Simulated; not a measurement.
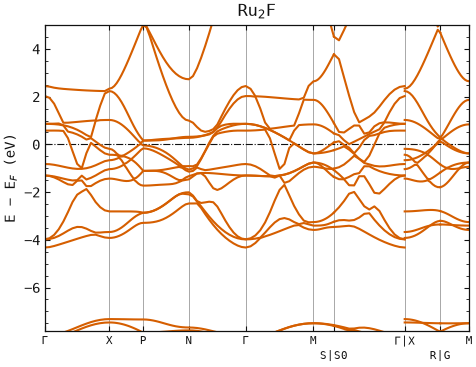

Band structure. Energies are counted from the Fermi level.

This input was run:

```
crystal:
  lattice:
    - [-1.9707715826, 1.9707715826, 2.6542037034]
    - [1.9707715826, -1.9707715826, 2.6542037034]
    - [1.9707715826, 1.9707715826, -2.6542037034]
  atoms:
    - { symbol: Ru, position: [0.75, 0.25, 0.5] }
    - { symbol: Ru, position: [0.25, 0.75, 0.5] }
    - { symbol: F, position: [0.0, 0.0, 0.0] }
basis:
  ecutwfc: 420
kpoints:
  mp_grid: { grid: [16, 16, 16] }
  band_path:
    path:
      - [[0.0, 0.0, 0.0], [0.0, 0.0, 0.5], [0.25, 0.25, 0.25], [0.0, 0.5, 0.0], [0.0, 0.0, 0.0], [0.5, 0.5, -0.5], [0.38783011, 0.61216989, -0.38783011]]
      - [[-0.38783011, 0.38783011, 0.38783011], [0.0, 0.0, 0.0]]
      - [[0.0, 0.0, 0.5], [-0.27566021, 0.27566021, 0.5]]
      - [[0.5, 0.5, -0.27566021], [0.5, 0.5, -0.5]]
    npoints: 14
hamiltonian:
  xc: pbe
scf:
  occupations: { method: gaussian, width: 0.1 }
  n_extra_bands: 7
output:
  forces: true
  stress: true
  eigenvalues: true
  populations: true
  dos: { projected: true, de: 0.02, nscf_kmesh: { grid: [20, 20, 20] } }
  bader: true
  write_density: true
  write_potential: true
  elf: true
  volumetric_format: npy
```

Run as:
```bash
dft run input.yaml --threads 1 --pin off --max-ram 2560MiB --backend cpu --events-out ev --progress --plain --runs-dir out
```

Is there a gap at the Fermi level?

A metal: bands cross the Fermi level along this path.

Which levels at Γ lie nearest to the Fermi level?

At Γ the nearest levels lie 0.82 eV below and 0.58 eV above the Fermi level.

The structure is an invented one, so it need not be a known or stable phase. The electron count is odd and the run has no spin polarisation, so a magnetic state may lie lower.

The PBE single point behind this (3 atoms in its input) took 42 s (wall time) on one thread of Intel Xeon Platinum 8488C (Sapphire Rapids), with a peak memory of 0.73 GiB. The host was shared, and the program was a development build.
